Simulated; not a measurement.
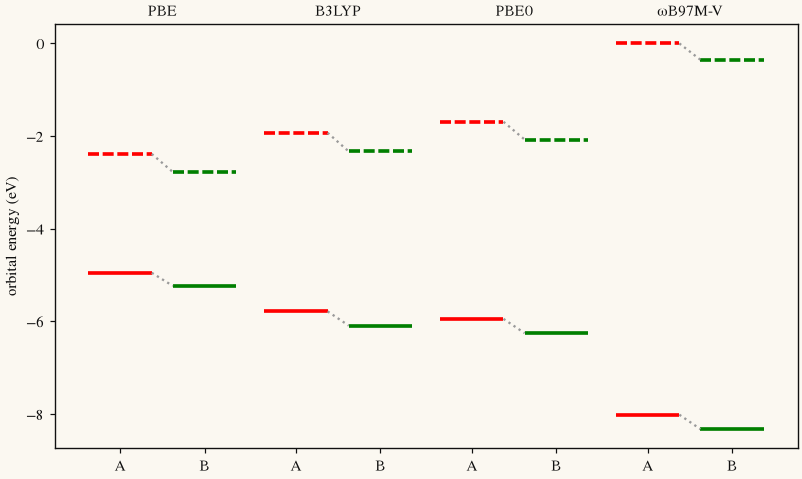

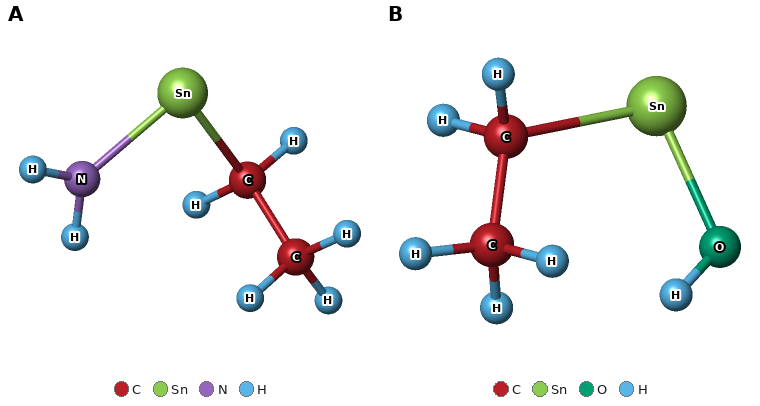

One change: A, C₂H₇NSn (SMILES C[CH2][Sn][NH2]), becomes B, C₂H₆OSn (SMILES C[CH2][Sn][OH]). NH₂ on Sn is replaced by OH. HOMO (solid) and LUMO (dashed) computed in def2-TZVPP at PBE0-D4/def2-TZVP geometries, both minima by their frequencies, gas phase.

Q: What does the change do to HOMO and LUMO?

A: PBE: the HOMO falls by 0.28 eV, the LUMO falls by 0.39 eV, and the separation goes from 2.56 to 2.46 eV. B3LYP: the HOMO falls by 0.31 eV, the LUMO falls by 0.40 eV, and the separation goes from 3.85 to 3.76 eV. PBE0: the HOMO falls by 0.31 eV, the LUMO falls by 0.38 eV, and the separation goes from 4.25 to 4.18 eV. ωB97M-V: the HOMO falls by 0.31 eV, the LUMO falls by 0.35 eV, and the separation goes from 8.01 to 7.97 eV.

Q: Do the functionals agree on the effect?

A: They agree on the direction for both levels; the HOMO shift lies between −0.31 and −0.28 eV and the LUMO shift between −0.40 and −0.35 eV, while the separations themselves differ by up to 5.5 eV between functionals.

Note: core potentials past krypton; spin-orbit coupling is left out, and with Sn it can shift these values; one conformer of each flexible molecule.
